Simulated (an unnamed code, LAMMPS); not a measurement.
# Glassy 68SiO2-15Al2O3-10K2O-8MnO (mol %) (129 atoms): cheaper and dearer calculations compared, part 2 of 3

Aim: see how far forces, energy, pressure and gap of glassy 68SiO2-15Al2O3-10K2O-8MnO (mol %) (129 atoms) move when the settings change, and what each change costs. A setting counts as converged where the r.m.s. difference of forces stays under 1 % of the r.m.s. force.

unnamed code; Kohn-Sham DFT, PBE, PAW (set soft_2), plane waves.

The cell: 27 Si, 12 Al, 8 K, 3 Mn and 79 O. The quench rate of 50 K/ps is orders of magnitude faster than experiment. The starting topology of bonds comes from the classical model. Without a Hubbard term or exact exchange, open shells on Mn are likely too delocalised. The Brillouin zone is sampled at Γ only, in a cell whose shortest periodic width is 12 Å.

So far. Step 3 (Plane-wave single point): The r.m.s. force component of 1.5 eV/Å and the pressure of 7.4 GPa set the scale for the differences below.

### Step 4. RPW86 exchange with PBE correlation+rVV10

The model changes to rPW86 exchange with PBE correlation+rVV10: the semilocal functional is swapped along with the treatment of dispersion, so the differences belong to both.

This step: Kohn-Sham DFT, rPW86 exchange with PBE correlation+rVV10, PAW (set soft_2), plane waves (unnamed code).

The input, input.yaml:

```yaml
crystal:
  lattice:
    - [12.08483, 0.0, 0.0]
    - [0.0, 12.08483, 0.0]
    - [0.0, 0.0, 12.08483]
  atoms:
    [... the 129 atom lines of step 3 ...]
magnetization:
  spin_polarized: true
kpoints:
  mp_grid: { grid: [1, 1, 1] }
hamiltonian:
  xc: { exchange: rpw86, correlation: pbe }
  dispersion: rvv10
scf:
  occupations: { method: fermi_dirac, width: 0.05 }
output:
  forces: true
  stress: true
  populations: true
  dos:
    method: { smearing: { sigma: 0.15 } }
    de: 0.1
    projected: { site_lists: { Al: [Al], K: [K], Mn: [Mn], O: [O], Si: [Si] } }
  eigenvalues: true
```

Run with:

```
> dft run input.yaml --threads 4 --pin off --max-ram 8192MiB --backend cpu --events-out ev --progress --plain --runs-dir out
```

Numbers of over 12 decimals in the logs are rounded to 6 here.

Log:

```text
[...]
Crystal: 129 atoms, lattice volume = 1764.906 Å³
Basis set: ecut = 420 eV, 34457 PW (Γ), exchange–correlation on 192×192×192 points (8 copies of the dense FFT grid, shifted against one another)
Bands: 504, of which v1, the nominal top of the filled ones, is band 368 counted from 1 (367 counted from 0)
Symmetry: 1 space group operations
[...]
k-points: 1
[... 6 lines on functional and potentials left out ...]
rVV10 density: all electrons in the spheres
[...]
Starting moments: Σ|m| = 15 μB on 3 of 129 sites
[...]
SCF iter   1: F=—  HF=-93748.007025 eV  |F-HF|=—  |Δ(HF+E_count)|=         —  Δρ=1.81e-1 (↑1.81e-1 ↓6.27e-2)  dr2=1.44e3  dr2_m=8.41e1  M=-0.056 μB ∫|m|=1.221 μB  β_m=0.30  ethr=3.10e-3  ⟨swp⟩=6.0  Hψ=4434  notcnv=0  defer=231
[...]
SCF iter   4: F=—  HF=-93584.954941 eV  |F-HF|=—  |Δ(HF+E_count)|=    1.19e1  Δρ=2.00e-2 (↑2.00e-2 ↓1.79e-2)  dr2=4.13e1  dr2_m=1.56e0  M=-14.149 μB ∫|m|=14.366 μB  β_m=0.37  ethr=3.10e-3  ⟨swp⟩=3.0  Hψ=1924  notcnv=0  defer=253
[...]
SCF iter  10: F=—  HF=-93575.569851 eV  |F-HF|=—  |Δ(HF+E_count)|=   2.46e-1  Δρ=2.77e-3 (↑2.77e-3 ↓1.56e-3)  dr2=5.06e-1  dr2_m=4.31e-2  M=-15.000 μB ∫|m|=15.094 μB  β_m=0.79  ethr=1.80e-4  ⟨swp⟩=4.0  Hψ=1530  notcnv=0  defer=251
[...]
SCF iter  12: F=—  HF=-93575.455200 eV  |F-HF|=—  |Δ(HF+E_count)|=   2.25e-2  Δρ=7.60e-4 (↑7.60e-4 ↓6.28e-4)  dr2=3.49e-2  dr2_m=5.46e-4  M=-15.000 μB ∫|m|=15.089 μB  β_m=0.78  ethr=1.93e-5  ⟨swp⟩=3.5  Hψ=1721  notcnv=0  defer=250
[...]
SCF iter  20: F=—  HF=-93575.451317 eV  |F-HF|=—  |Δ(HF+E_count)|=   4.58e-8  Δρ=1.88e-6 (↑1.64e-6 ↓1.88e-6)  dr2=1.97e-7  dr2_m=2.64e-9  M=-15.000 μB ∫|m|=15.087 μB  β_m=0.64  ethr=7.11e-11  ⟨swp⟩=2.0  Hψ=1489  notcnv=0  defer=250
SCF iter  21: F=-93575.451317 eV  HF=-93575.451317 eV  |F-HF|=7.90e-9  |Δ(HF+E_count)|=   2.98e-8  Δρ=4.81e-7 (↑4.81e-7 ↓4.81e-7)  dr2=1.90e-8  dr2_m=2.27e-10  M=-15.000 μB ∫|m|=15.087 μB  ethr=1.36e-11  ⟨swp⟩=18.0  Hψ=6690  notcnv=0
SCF 1 converged in 21 iterations: F = -93575.451317 eV  dr2 = 1.90e-8
[...]
SCF converged after 21 iterations
Magnetization: -15.0000 μB (360.0000 up, 375.0000 down)
Absolute magnetization: 15.0879 μB (∫|ρ↑−ρ↓|, with the PAW one-centre terms)
[...]
Per-site moments (μB) at R_I (Å): [(-3.1111512399398222e-6, 0.632618), (3.68473698825534e-5, 0.651441), (2.2303094795083123e-6, 0.635519), (-0.000203471, 0.642842), (-0.000351574, 0.637422), [...]
Free energy (F): -93575.451317 eV
[...]
Internal energy: -93575.451317 eV  (E = F + TS)
E sigma→0 (E₀):  -93575.451317 eV
Entropy (-TS):   -0.000000 eV (-0.000 meV/atom)
Fermi energy:    5.509367 eV
[...]
Σ components = -93575.451317   (vs F -93575.451317, Δ=0.00e0)
--- Forces (eV/Å), atoms counted from 1 ---
  atom   1  Si    -1.48031004    -1.08431930    -2.14453410
  atom   2  Si     2.22839640    -0.51182701     0.35777940
  atom   3  Si    -1.33043769    -0.60912803     0.73661467
  atom   4  Si    -0.93343442     1.14786436    -2.17368101
[...]
atom 129  O     -0.87142940     0.95219681     0.31793826
  max |Σ_I F_I| component: 1.11e-3 eV/Å
--- Stress (GPa, compression-positive) ---
        8.111096      -0.866508      -0.677765
       -0.866496       6.610644       0.937823
       -0.677799       0.937858       5.565885
  P = ⅓ Tr σ = 6.7625 GPa (67.625 kbar)
--- Band table (eV) ---
[...]
--- Löwdin populations: 129 sites ---
  site symbol       q [e]    m [muB]
     0     Si      2.2166     0.0000
     1     Si      2.2329     0.0007
     2     Si      2.2318     0.0002
[...]
128      O      6.8526    -0.0011
  spilling = 0.010685 (of n_electrons = 735.000000)
```

Elapsed: 15 min, on 4 threads of Arm Neoverse N1, shared host; peak memory 5 GiB.

Keys that differ from the reference: hamiltonian.dispersion = "rvv10", hamiltonian.xc removed, hamiltonian.xc.correlation = "pbe" and hamiltonian.xc.exchange = "rpw86".

Forces differ from the reference by 52 meV/Å r.m.s., 3.6 % of their size; the pressure by -0.59 GPa and the gap by -0.17 eV. It took 15 min and 21 cycles; the reference's time can't be set against it, since the two runs asked for unlike analyses.

### Step 5. Cutoff 250 eV

A lower cutoff means fewer plane waves; the question is what that does to the forces. It goes from 420 to 250 eV.

This step: Kohn-Sham DFT, PBE, PAW (set soft_2), plane waves (unnamed code).

input.yaml, the sections that differ from step 4:

```yaml
hamiltonian:
  xc: pbe
output:
  forces: true
  stress: true
  populations: true
  dos:
    method: { smearing: { sigma: 0.08 } }
    de: 0.1
    projected: { site_lists: { Al: [Al], K: [K], Mn: [Mn], O: [O], Si: [Si] } }
  eigenvalues: true
basis:
  ecutwfc: "250 eV"
# crystal, magnetization, kpoints, scf: as in step 4
```

Log:

```text
Warning: basis.ecutwfc = 250 eV is below the records' recommended 420 eV, and the density's cutoff is lower with it unless basis.ecutrho_ratio is high enough to keep the records' density cutoff: compare with a run at a higher cutoff
[...]
Crystal: 129 atoms, lattice volume = 1764.906 Å³
Basis set: ecut = 250 eV, 15791 PW (Γ), exchange–correlation on 128×128×128 points (8 copies of the dense FFT grid, shifted against one another)
Bands: 504, of which v1, the nominal top of the filled ones, is band 368 counted from 1 (367 counted from 0)
Symmetry: 1 space group operations
[...]
k-points: 1
[...]
Starting moments: Σ|m| = 15 μB on 3 of 129 sites
[...]
SCF iter   1: F=—  HF=-92567.400823 eV  |F-HF|=—  |Δ(HF+E_count)|=         —  Δρ=1.78e-1 (↑1.78e-1 ↓5.66e-2)  dr2=1.37e3  dr2_m=8.45e1  M=-0.073 μB ∫|m|=1.288 μB  β_m=0.30  ethr=3.10e-3  ⟨swp⟩=6.0  Hψ=4420  notcnv=0  defer=218
[...]
SCF iter  20: F=-92418.673025 eV  HF=-92418.673025 eV  |F-HF|=2.92e-8  |Δ(HF+E_count)|=   4.62e-8  Δρ=9.78e-7 (↑9.78e-7 ↓9.39e-7)  dr2=6.11e-8  dr2_m=3.96e-10  M=-15.000 μB ∫|m|=15.083 μB  ethr=1.36e-11  ⟨swp⟩=15.5  Hψ=6189  notcnv=0
SCF 1 converged in 20 iterations: F = -92418.673025 eV  dr2 = 6.11e-8
[...]
SCF converged after 20 iterations
Magnetization: -15.0000 μB (360.0000 up, 375.0000 down)
Absolute magnetization: 15.0845 μB (∫|ρ↑−ρ↓|, with the PAW one-centre terms)
[...]
Per-site moments (μB) at R_I (Å): [(-7.9264498525185e-6, 0.632618), (3.444492884793298e-5, 0.651441), (9.916672140674134e-6, 0.635519), (-0.000185825, 0.642842), (-0.00032756, 0.637422), [...]
Free energy (F): -92418.673025 eV
[...]
Internal energy: -92418.673025 eV  (E = F + TS)
E sigma→0 (E₀):  -92418.673025 eV
Entropy (-TS):   -0.000000 eV (-0.000 meV/atom)
Fermi energy:    5.583259 eV
[...]
--- Forces (eV/Å), atoms counted from 1 ---
  atom   1  Si    -1.45144478    -0.86159711    -2.04914281
  atom   2  Si     2.21269924    -0.65840576     0.32161493
  atom   3  Si    -1.21989455    -0.61696049     0.71511436
  atom   4  Si    -0.86420360     1.05486909    -2.13895302
  atom   5  Si     3.80449702     0.32162555     2.73839608
  atom   6  Si    -0.02857015    -2.09835029     1.31589519
  atom   7  Si    -2.05905094    -0.35226858    -1.34630785
  atom   8  Si     0.71901957    -2.63642630     1.65456731
  atom   9  Si    -1.83317274    -2.15053142    -0.73335329
  atom  10  Si    -4.71983063     1.62440774     0.67577795
  atom  11  Si     0.43575647     1.37171054     1.04442702
  atom  12  Si    -1.71337709    -3.38136067     0.48083674
  atom  13  Si    -0.62267523    -2.03811681    -2.39880854
  atom  14  Si    -3.96805436    -0.96997846     1.06567049
[...]
atom 128  O     -0.37208033     0.76009937     0.16549420
  atom 129  O     -1.13262077     0.85647864     0.39485028
  max |Σ_I F_I| component: 2.94e-3 eV/Å
--- Stress (GPa, compression-positive) ---
       10.887911      -0.997758      -0.686990
       -0.997761       9.287751       1.020238
       -0.686998       1.020246       8.361877
  P = ⅓ Tr σ = 9.5125 GPa (95.125 kbar)
--- Band table (eV) ---
[...]
--- Löwdin populations: 129 sites ---
  site symbol       q [e]    m [muB]
     0     Si      2.1845    -0.0000
     1     Si      2.2033     0.0000
     2     Si      2.2036    -0.0003
[...]
128      O      6.8834    -0.0009
  spilling = 0.009445 (of n_electrons = 735.000000)
```

Wall time 7.1 min (4 threads); peak memory 2.3 GiB; 9.4 min of CPU time.

The program notes that the cutoff lies under the one recommended for these potentials.

Forces differ from the reference by 136 meV/Å r.m.s., 9.3 % of their size, far over a tolerance of 1 %; the energy by +1215 meV/atom, the pressure by +2.2 GPa and the gap by +0.020 eV. The setting is coarser than the default on purpose.

### Step 6. Cutoff 300 eV

A lower cutoff means fewer plane waves; the question is what that does to the forces. It goes from 420 to 300 eV.

input.yaml: that of step 5 with these lines changed.

```diff
@@ -20,3 +20,3 @@
   dos:
-    method: { smearing: { sigma: 0.08 } }
+    method: { smearing: { sigma: 0.1 } }
     de: 0.1
@@ -25,2 +25,2 @@
 basis:
-  ecutwfc: "250 eV"
+  ecutwfc: "300 eV"
```

Log:

```text
[...]
Crystal: 129 atoms, lattice volume = 1764.906 Å³
Basis set: ecut = 300 eV, 20815 PW (Γ), exchange–correlation on 144×144×144 points (8 copies of the dense FFT grid, shifted against one another)
Bands: 504, of which v1, the nominal top of the filled ones, is band 368 counted from 1 (367 counted from 0)
Symmetry: 1 space group operations
[...]
k-points: 1
[...]
Starting moments: Σ|m| = 15 μB on 3 of 129 sites
[...]
SCF iter   1: F=—  HF=-92698.008353 eV  |F-HF|=—  |Δ(HF+E_count)|=         —  Δρ=1.80e-1 (↑1.80e-1 ↓5.85e-2)  dr2=1.41e3  dr2_m=8.43e1  M=-0.066 μB ∫|m|=1.280 μB  β_m=0.30  ethr=3.10e-3  ⟨swp⟩=6.0  Hψ=4403  notcnv=0  defer=221
[...]
SCF iter  21: F=-92538.832136 eV  HF=-92538.832136 eV  |F-HF|=1.48e-9  |Δ(HF+E_count)|=   1.11e-8  Δρ=3.75e-7 (↑3.72e-7 ↓3.75e-7)  dr2=1.27e-8  dr2_m=1.20e-10  M=-15.000 μB ∫|m|=15.076 μB  ethr=1.36e-11  ⟨swp⟩=20.0  Hψ=6080  notcnv=0
SCF 1 converged in 21 iterations: F = -92538.832136 eV  dr2 = 1.27e-8
[...]
SCF converged after 21 iterations
Magnetization: -15.0000 μB (360.0000 up, 375.0000 down)
Absolute magnetization: 15.0774 μB (∫|ρ↑−ρ↓|, with the PAW one-centre terms)
[...]
Per-site moments (μB) at R_I (Å): [(-2.813198498602676e-6, 0.632618), (4.7252576794052544e-5, 0.651441), (9.72257673555886e-6, 0.635519), (-0.000181352, 0.642842), (-0.000312058, 0.637422), [...]
Free energy (F): -92538.832136 eV
[...]
Internal energy: -92538.832136 eV  (E = F + TS)
E sigma→0 (E₀):  -92538.832136 eV
Entropy (-TS):   -0.000000 eV (-0.000 meV/atom)
Fermi energy:    5.632762 eV
[...]
--- Forces (eV/Å), atoms counted from 1 ---
  atom   1  Si    -1.53309779    -0.98341247    -2.12962994
  atom   2  Si     2.25852523    -0.60960537     0.40134036
  atom   3  Si    -1.38882873    -0.68617825     0.79965716
  atom   4  Si    -0.89956772     1.20073402    -2.21199335
  atom   5  Si     4.02747347     0.29098708     2.77197874
  atom   6  Si    -0.00560669    -2.25767586     1.28733563
  atom   7  Si    -2.15742451    -0.33132031    -1.43111217
  atom   8  Si     0.85148721    -2.83661286     1.72008692
  atom   9  Si    -1.91572461    -2.14639404    -0.81048251
  atom  10  Si    -4.87121242     1.57616760     0.71349908
  atom  11  Si     0.58923737     1.53246361     1.09651939
  atom  12  Si    -1.79541753    -3.50629496     0.55150611
  atom  13  Si    -0.65372269    -2.20993822    -2.41897812
  atom  14  Si    -4.19531103    -1.05659945     1.21765759
[...]
atom 128  O     -0.54914150     0.68380081     0.26166550
  atom 129  O     -0.80172392     1.04012780     0.37569623
  max |Σ_I F_I| component: 2.96e-4 eV/Å
--- Stress (GPa, compression-positive) ---
        8.858441      -0.910376      -0.705432
       -0.910378       7.261736       0.977835
       -0.705439       0.977843       6.186558
  P = ⅓ Tr σ = 7.4356 GPa (74.356 kbar)
--- Band table (eV) ---
[...]
--- Löwdin populations: 129 sites ---
  site symbol       q [e]    m [muB]
     0     Si      2.2059     0.0000
     1     Si      2.2235     0.0002
     2     Si      2.2224    -0.0002
[...]
128      O      6.8658    -0.0009
  spilling = 0.010103 (of n_electrons = 735.000000)
```

The job ended after 7.2 min (4 threads; peak memory 2.9 GiB; 12 min of CPU time).

Forces differ from the reference by 27 meV/Å r.m.s., 1.9 % of their size, over a tolerance of 1 %; the energy by +284 meV/atom, the pressure by +0.079 GPa and the gap by +0.0055 eV. The setting is coarser than the default on purpose.

### Step 7. Functional PBEsol

PBEsol restores the gradient expansion of exchange for slowly varying densities and usually gives shorter bonds in solids than PBE.

This step: Kohn-Sham DFT, PBEsol, PAW (set soft_2), plane waves (unnamed code).

input.yaml: that of step 6 with these lines changed.

```diff
@@ -12,3 +12,3 @@
 hamiltonian:
-  xc: pbe
+  xc: pbesol
 scf:
@@ -20,3 +20,3 @@
   dos:
-    method: { smearing: { sigma: 0.1 } }
+    method: { smearing: { sigma: 0.15 } }
     de: 0.1
@@ -24,3 +24 @@
   eigenvalues: true
-basis:
-  ecutwfc: "300 eV"
```

Log:

```text
[...]
Crystal: 129 atoms, lattice volume = 1764.906 Å³
Basis set: ecut = 420 eV, 34457 PW (Γ), exchange–correlation on 162×162×162 points (8 copies of the dense FFT grid, shifted against one another)
Bands: 504, of which v1, the nominal top of the filled ones, is band 368 counted from 1 (367 counted from 0)
Symmetry: 1 space group operations
[...]
k-points: 1
[...]
Starting moments: Σ|m| = 15 μB on 3 of 129 sites
[...]
SCF iter   1: F=—  HF=-91406.701232 eV  |F-HF|=—  |Δ(HF+E_count)|=         —  Δρ=1.79e-1 (↑1.79e-1 ↓5.71e-2)  dr2=1.40e3  dr2_m=8.41e1  M=-0.072 μB ∫|m|=1.375 μB  β_m=0.30  ethr=3.10e-3  ⟨swp⟩=6.0  Hψ=4567  notcnv=0  defer=223
[...]
SCF iter   4: F=—  HF=-91256.411926 eV  |F-HF|=—  |Δ(HF+E_count)|=    1.08e1  Δρ=1.70e-2 (↑1.65e-2 ↓1.70e-2)  dr2=2.96e1  dr2_m=1.34e0  M=-14.773 μB ∫|m|=14.868 μB  β_m=0.39  ethr=3.10e-3  ⟨swp⟩=3.0  Hψ=1943  notcnv=0  defer=249
[...]
SCF iter  10: F=—  HF=-91249.092128 eV  |F-HF|=—  |Δ(HF+E_count)|=   1.42e-1  Δρ=1.63e-3 (↑1.53e-3 ↓1.63e-3)  dr2=3.61e-1  dr2_m=2.02e-2  M=-15.000 μB ∫|m|=15.065 μB  β_m=0.79  ethr=1.34e-4  ⟨swp⟩=3.5  Hψ=1528  notcnv=0  defer=253
[...]
SCF iter  12: F=—  HF=-91249.025475 eV  |F-HF|=—  |Δ(HF+E_count)|=   7.04e-3  Δρ=5.41e-4 (↑5.01e-4 ↓5.41e-4)  dr2=1.85e-2  dr2_m=4.12e-4  M=-15.000 μB ∫|m|=15.060 μB  β_m=0.74  ethr=1.04e-5  ⟨swp⟩=4.0  Hψ=1719  notcnv=0  defer=252
[...]
SCF iter  20: F=—  HF=-91249.028513 eV  |F-HF|=—  |Δ(HF+E_count)|=   2.50e-8  Δρ=1.48e-6 (↑1.39e-6 ↓1.48e-6)  dr2=1.45e-7  dr2_m=1.65e-9  M=-15.000 μB ∫|m|=15.059 μB  β_m=0.65  ethr=1.57e-10  ⟨swp⟩=2.0  Hψ=1491  notcnv=0  defer=252
SCF iter  21: F=-91249.028513 eV  HF=-91249.028513 eV  |F-HF|=6.94e-9  |Δ(HF+E_count)|=   6.11e-8  Δρ=6.42e-7 (↑5.26e-7 ↓6.42e-7)  dr2=2.39e-8  dr2_m=5.78e-10  M=-15.000 μB ∫|m|=15.059 μB  ethr=1.36e-11  ⟨swp⟩=18.0  Hψ=6740  notcnv=0
SCF 1 converged in 21 iterations: F = -91249.028513 eV  dr2 = 2.39e-8
[...]
SCF converged after 21 iterations
Magnetization: -15.0000 μB (360.0000 up, 375.0000 down)
Absolute magnetization: 15.0602 μB (∫|ρ↑−ρ↓|, with the PAW one-centre terms)
[...]
Per-site moments (μB) at R_I (Å): [(-2.508054923123665e-6, 0.632618), (5.738528026753875e-5, 0.651441), (1.8742527326341187e-5, 0.635519), (-0.000174298, 0.642842), (-0.000298303, 0.637422), [...]
Free energy (F): -91249.028513 eV
[...]
Internal energy: -91249.028513 eV  (E = F + TS)
E sigma→0 (E₀):  -91249.028513 eV
Entropy (-TS):   -0.000000 eV (-0.000 meV/atom)
Fermi energy:    5.540231 eV
[...]
Σ components = -91249.028513   (vs F -91249.028513, Δ=0.00e0)
--- Forces (eV/Å), atoms counted from 1 ---
  atom   1  Si    -1.54380489    -0.93439068    -2.08955340
  atom   2  Si     2.24896176    -0.65772811     0.40764943
  atom   3  Si    -1.44679146    -0.69461695     0.81993603
  atom   4  Si    -0.86497144     1.21225534    -2.15996837
[...]
atom 129  O     -0.68010783     1.02775046     0.34068508
  max |Σ_I F_I| component: 4.53e-5 eV/Å
--- Stress (GPa, compression-positive) ---
        5.900830      -0.943804      -0.647079
       -0.943806       4.333351       0.945509
       -0.647084       0.945514       3.290487
  P = ⅓ Tr σ = 4.5082 GPa (45.082 kbar)
--- Band table (eV) ---
[...]
--- Löwdin populations: 129 sites ---
  site symbol       q [e]    m [muB]
     0     Si      2.2475    -0.0000
     1     Si      2.2659    -0.0002
     2     Si      2.2641    -0.0005
[...]
128      O      6.8347    -0.0009
  spilling = 0.011015 (of n_electrons = 735.000000)
```

Wall time 6.1 min (4 threads); peak memory 4.5 GiB; 17 min of CPU time.

Forces differ from the reference by 53 meV/Å r.m.s., 3.7 % of their size; the pressure by -2.8 GPa and the gap by +0.012 eV.

### Step 8. The ladder side by side

Each row is set against the plane-wave reference (Kohn-Sham DFT, PBE, PAW (set soft_2), plane waves; r.m.s. force component 1.46 eV/Å). Energies are set beside the reference only for runs with its functional, potentials and electron count. The program adds a Pulay correction for the finite basis to its stress, so pressure follows the cutoff otherwise than in a code without one. Times are for 4 threads of Arm Neoverse N1, shared host. The reference's time includes ELF and grids, which some other runs skip.

```csv
run,"Δ force, r.m.s. (meV/Å)",share of r.m.s. force (%),Δ energy (meV/atom),Δ pressure (GPa),Δ gap (eV),cycles,time,host memory (GiB),moment (μB)
reference,-,-,-,-,-,21,8.8 min,4.4,-15.0
rPW86 exchange with PBE correlation+rVV10,52.2,3.58,-,-0.594,-0.174,21,15 min,5.0,-15.0
cutoff 250 eV,136,9.34,1215,2.16,0.0201,20,7.1 min,2.3,-15.0
cutoff 300 eV,27.1,1.87,284,0.0792,0.0055,21,7.2 min,2.9,-15.0
functional PBEsol,53.5,3.68,-,-2.85,0.0117,21,6.1 min,4.5,-15.0
```

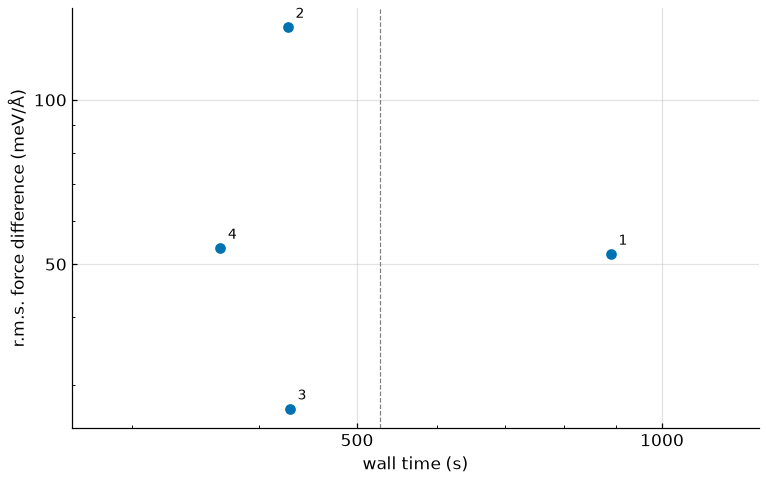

Force difference from the reference against wall time; the dashed line marks the reference's time. Points: 1 rPW86 exchange with PBE correlation+rVV10; 2 cutoff 250 eV; 3 cutoff 300 eV; 4 functional PBEsol.

(Part 2 of 3 ends here.)

[Logs are printed without paths, hosts, clocks, repeated set-up lines and the standing remarks that a program may print on its own settings, such as how far it seeks lower states.]

[Hosts, paths, dates, database ids (printed as entryN), source tags and the programs' standing remarks are cut or masked in the printed files.]
